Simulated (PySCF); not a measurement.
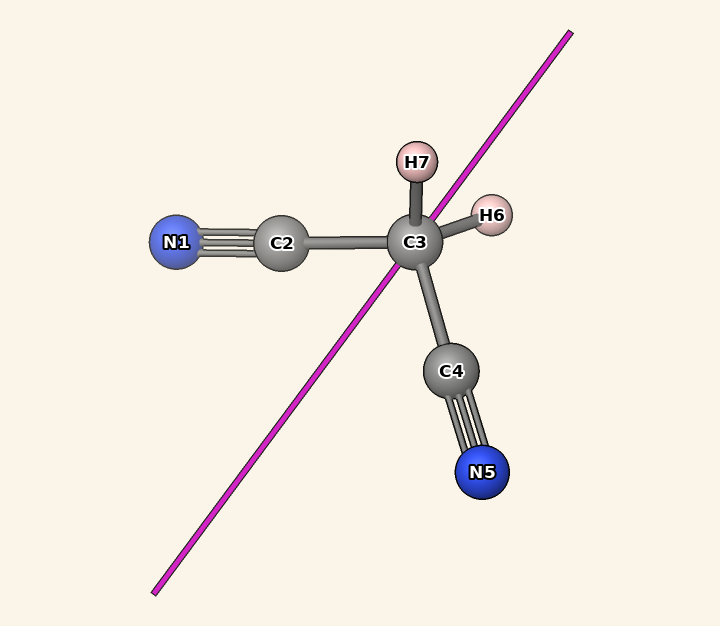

A line through the centre of mass is drawn in. Atoms fade into the background with distance from the viewer. The computed structure is the end point of a PBE0-D3(BJ)/def2-SVP optimisation. No frequency run is at hand to confirm it as a minimum.

Is the line a proper rotation axis of the structure, and of what order?

Answer. Yes, a C2 axis. A turn by 180° leaves C3 in place and moves N1 ↔ N5; C2 ↔ C4; H6 ↔ H7. The point group is C2v.

Timing: the PBE0-D3(BJ)/def2-SVP geometry optimisation behind this took 14 s of wall time on one thread of Intel Xeon Platinum 8488C. Shared host.
